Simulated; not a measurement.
# Settings and their price: twisted 1T-TiS2 bilayer, 21.79° (42 atoms)

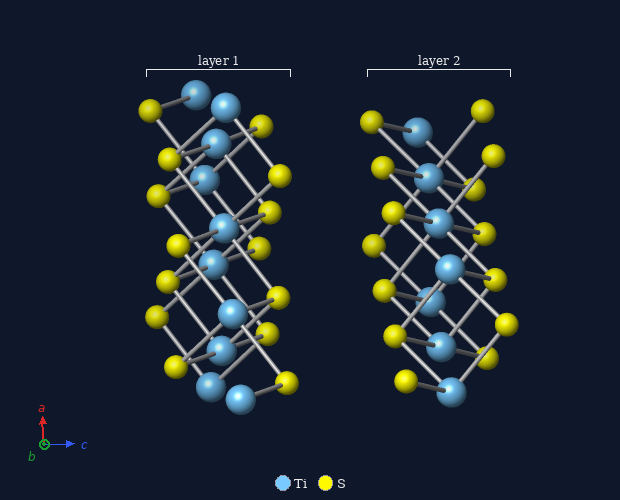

The cell (titanium blue, sulfur yellow). Some periodic images of atoms are drawn too.

The cell holds 42 atoms: 14 Ti and 28 S. Cell: a = 9.022 Å, b = 9.022 Å, c = 20.860 Å, α = 90.0°, β = 90.0°, γ = 120.0°. It derives from TiS2 (1T-TiS2). 1T-TiS2 (a = 3.41 Å) under 1T-TiS2 (a = 3.41 Å), bilayer, commensurate cell of 7 unit cells a layer, twist 21.79 deg; facing planes 3.14 Å apart; 12 Å of vacuum; layers as built, displaced by a Gaussian of 0.01 Å. Regions: layer 1, 21 atoms (7 Ti and 14 S); layer 2, 21 atoms (7 Ti and 14 S). Vacuum lies along c.

Geometry: as built.

Reference run: Kohn-Sham DFT, PBE+D4, PAW (set soft_2), plane waves, cutoff 420 eV, k-mesh 3×3×1, gaussian smearing of 0.025 eV.

```
r.m.s. force component                           : 0.1538 eV/Å
gap (highest filled to lowest empty level) : 0.1212 eV
SCF cycles                                       : 11
time                                             : 98 s on 4 threads of Arm Neoverse V2, shared host
```

Q: Estimate how much each variant changes the results, and its time and memory.
- functional r2SCAN+D4 (500 eV)
- support functions medium
- Γ point alone
- k-mesh 4×4×1
- support functions low
- isolated slab (cell lengthened by the program)

Differences are against the plane-wave reference (Kohn-Sham DFT, PBE+D4, PAW (set soft_2), plane waves), whose r.m.s. force component is 0.154 eV/Å. Energies are set beside the reference only for runs with its functional, potentials and electron count. Times are for 4 threads of Arm Neoverse V2, shared host. The reference's time includes the DOS and grids, which some other runs skip.

```csv
run,"Δ force, r.m.s. (meV/Å)",share of r.m.s. force (%),Δ energy (meV/atom),Δ gap (eV),cycles,time,host memory (GiB)
reference,-,-,-,-,11,98 s,5.6
functional r2SCAN+D4 (500 eV),59.4,38.6,-,0.215,14,3.3 min,6.5
support functions medium,0.453,0.295,-0.705,1.0e-4,16,1.9 min,3.1
Γ point alone,78.3,50.9,29.8,0.158,13,12 s,1.3
k-mesh 4×4×1,4.50,2.93,-0.794,-,8,2.5 min,5.9
support functions low,0.501,0.326,-0.703,3.0e-4,14,1.8 min,3.0
isolated slab (cell lengthened by the program),0.396,0.258,0.544,-0.0024,11,3.3 min,6.3
```

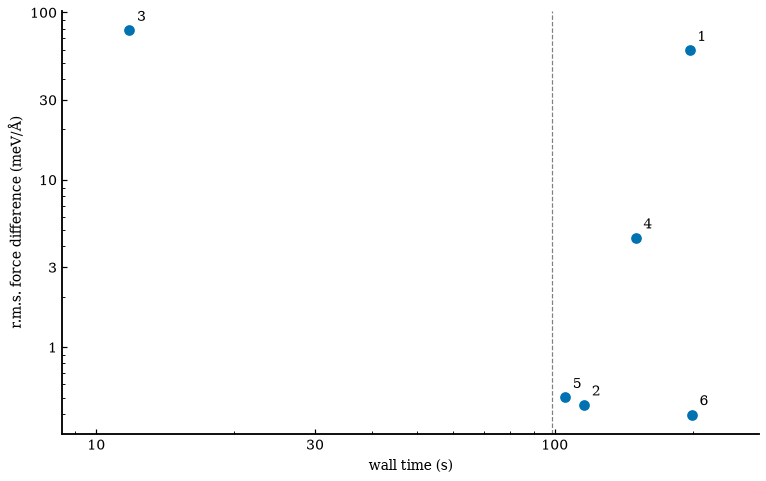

Force difference from the reference against wall time; the dashed line marks the reference's time. Points: 1 functional r2SCAN+D4 (500 eV); 2 support functions medium; 3 Γ point alone; 4 k-mesh 4×4×1; 5 support functions low; 6 isolated slab (cell lengthened by the program).

The change to functional r2SCAN+D4 (500 eV) moves the forces by 59 meV/Å r.m.s. (39 %). Among numerical settings the force difference runs from 0.45 meV/Å (support functions medium) to 78 meV/Å (Γ point alone). The tighter setting k-mesh 4×4×1 moves forces by 2.9 %, so the reference isn't converged in that respect. Differences between support functions and plane waves include what basis error the plane-wave run still has. The main run has no spin polarisation, so moments on Ti can't form in it, and no Hubbard term.

[Logs are printed without paths, hosts, clocks, repeated set-up lines and the standing remarks that a program may print on its own settings, such as how far it seeks lower states.]

[Hosts, paths, dates, database ids (printed as entryN), source tags and the programs' standing remarks are cut or masked in the printed files.]
